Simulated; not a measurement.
# In: single-point calculation

The run: single-point calculation of In (Pm-3m, 1 atom in the cell). Method and program: DFT, PBE, all-electron PAW with datasets made for the crystal, scalar-relativistic, no spin polarisation.

Its volume is 0.58 times that of the source entry. It belongs to a series of runs on one base structure; here: volume scaled by 0.58, crystal datasets. Figures and captions count atoms from 1; the log counts them from 0 in places.

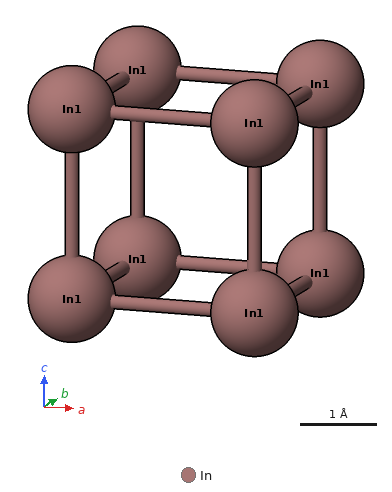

**Figure 1.** The input geometry (ball-and-stick view of the cell of the calculation, seen slightly off an axis; atoms are numbered from 1 in the order of the input). Near neighbours in the crystal (not all of them lie inside the picture): In has 6 In at 2.58 Å.

Input:
```yaml
crystal:
  lattice:
    - [2.5756937824, 0.0, 0.0]
    - [0.0, 2.5756937824, 0.0]
    - [0.0, 0.0, 2.5756937824]
  atoms:
    - { symbol: In, position: [0.0, 0.0, 0.0] }
kpoints:
  mp_grid: { grid: [12, 12, 12] }
scf:
  occupations: { method: fermi_dirac, width: 0.05 }
hamiltonian:
  xc: pbe
  pseudopotentials: { kind: all_electron, datasets: crystal }
output:
  forces: true
  stress: true
  eigenvalues: true
```

Machine: 1 thread of Arm Neoverse V2, 112 GiB of memory available, shared host.

Launch command:
```bash
dft run input.yaml --threads 1 --pin off --max-ram 2048MiB --backend cpu --events-out ev --progress --plain --runs-dir out
```

Output:
```
hamiltonian.pseudopotentials.datasets: crystal makes datasets for this crystal and solves the spheres of its atoms anew in each pass: cutoff 300.0 eV, the density's 1200.0 eV; recipe c73c86822a7f.33, for an error of 0.50 meV an atom under PBE, 0.5 meV for the cell; an energy difference from a run of another recipe may be off by several times the error for the cell, under r2SCAN by more, where some 0.1 meV an atom stays at smaller errors; In in spheres of 1.286 Å, 13 of its electrons in bands, 8 on its site; only band paths and densities of states list, in semicore columns, the levels of the semicore shells that are solved separately: 4s of In, 4p of In
Engine: dft, aarch64-unknown-linux-gnu
Pseudopotentials: kind: all_electron
Pseudopotential: In, paw, valence charge 21, recommended cutoff 300 eV (normal), crystal/all_electron/pbe/scalar/gaussian/In, Koelling and Harmon's equation, gaussian nucleus
Functional definition: PBE
  parameter kappa = 0.804
  parameter beta = 0.06672455060314922
  exchange = pbe_x(kappa = kappa, mu = beta*pi^2/3)
  correlation = pbe_c(beta = beta)
Crystal: 1 atoms, lattice volume = 17.088 Å³
Basis set: ecut = 300 eV, 203 PW (Γ), exchange–correlation on 30×30×30 points (8 copies of the dense FFT grid, shifted against one another)
Bands: 11, of which v1, the nominal top of the filled ones, is band 7 counted from 1 (6 counted from 0)
Symmetry: 48 space group operations
Space group: Pm-3m (ITA 221), of the structure as read, at distance tolerance 2.6e-5 Å
k-points: 84 of 1728
Non-local potential: In, projectors of the file, l = 0: 1, l = 1: 1, l = 2: 2
PAW form: soft (Blöchl's): semilocal exchange-correlation on the pseudo side does not see the compensation charge
PAW one-centre angular grid: In, 590 points (default); XC on its mesh's 1845 points in the sphere
Initial density: superposition of atomic densities (neutral atoms: chi_scale 0, normalization atom)
Initial wavefunctions: pseudopotential atomic-orbital guess
Functional: x = pbe(κ = 0.804, μ = 0.2195149727645171), c = pbe(β = 0.06672455060314922)
iter 1 solved again at ethr=1.95e-3 eV; its pass at ethr=1.00e-1 eV (dr2=2.54e-1 eV) is discarded
SCF iter   1: F=—  HF=-160044.390503 eV  |F-HF|=—  |Δ(HF+E_count)|=         —  Δρ=3.92e-2  dr2=2.43e-1  ethr=1.95e-3  ⟨swp⟩=2.8  Hψ=5166  notcnv=0
preconditioner: auto → none  [metal: Δε(μ)=0.109 eV  Ē_g=22.943 eV  σ=0.050 eV  W_gap=0.47  n_scr=6 (ndim 8)  ℏωp=32.4 eV  f_vac=0.000  D(μ)=0.40/eV (n_scr^D=0)  sad-step TF]
SCF iter   2: F=—  HF=-160044.333657 eV  |F-HF|=—  |Δ(HF+E_count)|=   5.68e-2  Δρ=2.34e-2  dr2=8.87e-2  ethr=1.87e-3  ⟨swp⟩=2.0  Hψ=1850  notcnv=0
iter 3 solved again at ethr=2.24e-6 eV; its pass at ethr=6.83e-4 eV (dr2=2.91e-4 eV) is discarded
SCF iter   3: F=—  HF=-160044.295059 eV  |F-HF|=—  |Δ(HF+E_count)|=   3.86e-2  Δρ=1.90e-3  dr2=2.94e-4  ethr=2.24e-6  ⟨swp⟩=2.9  Hψ=4123  notcnv=0  defer=2
SCF iter   4: F=—  HF=-160044.297052 eV  |F-HF|=—  |Δ(HF+E_count)|=   1.99e-3  Δρ=1.63e-3  dr2=2.36e-4  ethr=2.24e-6  ⟨swp⟩=3.0  Hψ=2024  notcnv=0
SCF iter   5: F=—  HF=-160044.297411 eV  |F-HF|=—  |Δ(HF+E_count)|=   3.59e-4  Δρ=3.51e-4  dr2=2.18e-5  ethr=1.81e-6  ⟨swp⟩=3.0  Hψ=2268  notcnv=0  defer=2
SCF iter   6: F=—  HF=-160044.297387 eV  |F-HF|=—  |Δ(HF+E_count)|=   2.36e-5  Δρ=1.31e-4  dr2=1.94e-6  ethr=1.67e-7  ⟨swp⟩=3.0  Hψ=2024  notcnv=0
SCF iter   7: F=-160044.297386 eV  HF=-160044.297386 eV  |F-HF|=2.47e-9  |Δ(HF+E_count)|=   1.24e-6  Δρ=1.65e-5  dr2=2.45e-8  ethr=1.49e-8  ⟨swp⟩=3.0  Hψ=1666  notcnv=0
SCF 1 converged in 7 iterations: F = -160044.297382 eV  dr2 = 2.45e-8
  Residual-converged pass: ⟨swp⟩=3.4  Hψ=1941  notcnv=0  max |occ|·‖R‖ = 3.7e-6 eV (tolerance 3.7e-6 eV)  dr2=2.38e-8  dr2_onsite=1.78e-8  max |Δocc| = 7.9e-9
  greatest PAW one-centre occupation: 0.970 electrons in one spin orbital (limit 2), on the In atom at site 0 (counted from 0), in its partial waves of l = 2
SCF converged after 7 iterations
Free energy (F): -160044.297382 eV
Harris-Foulkes:  -160044.297382 eV  (|F-HF|=2.47e-9)
Internal energy: -160044.294017 eV  (E = F + TS)
E sigma→0 (E₀):  -160044.295700 eV
Entropy (-TS):   -0.003365 eV (-3.365 meV/atom)
Past the cutoff: the bands carry plane waves up to 1.75 times it, of which those up to 1.5 times it add -0.000319 eV an atom, each by itself; the spheres take 0.000580 eV an atom off the energy for waves past 1.75 times it
By the cutoff:   a pressure is off by up to 0.011 GPa (1.2 times the spheres' own share and the shells' term, over an atom's volume, and 0.004 GPa: a bound that held against runs at twice the plane waves)
Past the cutoffs: a stress includes 0.0024 GPa for waves and charges beyond them, in addition to the slope of what the spheres take
In the spheres:  the bands' charges fall short by 7.2e-7 e at most (sound up to 1e-3), those of shells solved beside the bands by 1.6e-7 e (sound up to 5e-4)
Fermi energy:    22.538961 eV
--- Per-component energies (eV) ---
  E_band       = 122.996262
  E_kinetic    = 146.031847
  E_local      = -2632.293306  (includes V_loc(G=0)·N_el)
  E_nonlocal   = 323.867358
  E_hartree    = 1331.271040
  E_xc         = -65.846991
  E_vxc        = -80.292136  (∫ρ·V_xc dr)
  E_paw        = -162569.949548  (= ΣΔE_a)
  E_vpaw       = -7217.081740  (= ΣTr[D̂ρ^β])
  E_ewald      = -3497.607216
  E_smearing   = -0.003365  (= −TS)
  E_closure    = 6920.232798  (closes the sum)
  Σ components = -160044.297382   (vs F -160044.297382, Δ=0.00e0)
  The terms above E_closure are by the made datasets' own strengths, without shells solved beside the bands.
--- Forces (eV/Å), atoms counted from 1 ---
  atom   1  In     0.00000000    -0.00000000    -0.00000000
  max |Σ_I F_I| component: 7.40e-32 eV/Å
--- Stress (GPa, compression-positive) ---
       70.919503       0.000000       0.000000
        0.000000      70.919503       0.000000
        0.000000       0.000000      70.919503
  P = ⅓ Tr σ = 70.9195 GPa (709.195 kbar)
  It holds what live shells' own plane waves past their cutoff add
--- Band table (eV; the first three rows and the last of 84) ---
  k-point 0: bands = ["5.5854", "5.5854", "7.9153", "7.9153", "7.9153", "9.4832", "32.4219", "32.4219", "32.4219"]
  k-point 1: bands = ["5.5979", "5.6784", "7.8666", "7.8666", "7.9194", "9.6615", "30.6261", "32.6580", "32.6580"]
  k-point 2: bands = ["5.6319", "5.9230", "7.7356", "7.7356", "7.9305", "10.2138", "27.6264", "33.3427", "33.3427"]
  k-point 83: bands = ["6.2615", "6.2615", "6.2615", "8.5708", "8.5708", "25.7039", "25.7039", "25.7039", "29.4379"]
```

Key numbers:

- outcome: converged
- space group (tolerance 0.01 Å): Pm-3m (221)
- electrons in bands (core shells apart): 13
- free energy: −160044.2974 eV
- Fermi energy: 22.539 eV
- pressure: 70.92 GPa
- largest force (length of the vector): under 0.001 eV/Å
- wall time: 3.8 s
- peak memory: 0.36 GiB

Notes:

The cell is under a pressure of 71 GPa at this level, so it is not at its equilibrium volume.
